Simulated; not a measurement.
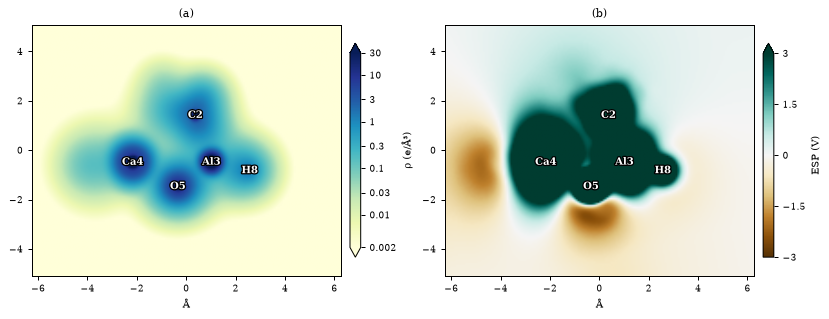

*C₂H₅AlCaO. (a) electron density; (b) electrostatic potential on the plane of atoms Al3, O5 and Ca4.*

Geometry: r2SCAN-D4/def2-SVP.

Level of theory: isolated molecule in a Gaussian basis; Kohn-Sham density functional theory, functional PBE0.

```xyz
10

C    -0.8047   -0.0989   -1.1320
C    -1.2227    0.9184   -0.3413
Al   -1.4681    0.7166    1.6335
Ca    1.4011   -0.4518    0.8214
O    -0.0974   -0.0654    2.2243
H    -0.6374   -0.0030   -2.2147
H    -1.3699    1.8725   -0.8766
H    -2.7288    1.3009    2.3930
H    -0.6834   -1.1302   -0.7502
H     2.6712   -1.9615    0.2954
```

### Describe what can be read from this map.

The section cuts through C, Al, Ca, O and H sites.
Al–O (1.69 Å): ρ at the midpoint is about 0.95 e/Å³.
C–Al (2.00 Å): ρ at the midpoint is about 0.67 e/Å³.
Ca–O (2.09 Å): ρ is about 0.5 e/Å³ halfway.
Al–H (1.58 Å): ρ at the midpoint is about 0.55 e/Å³.
Outside the dense part of the molecule the potential is most negative (−2.5 V) near O5.

Cost: the run behind this (10 atoms in its input) needed 11 s of wall time on 2 threads of Arm Neoverse V2. Launch command: `dft run input.yaml --threads 2 --pin off --max-ram 4350MiB --events-out events.jsonl --progress --plain --runs-dir runs`. The host was shared with other jobs. The program was a development build.
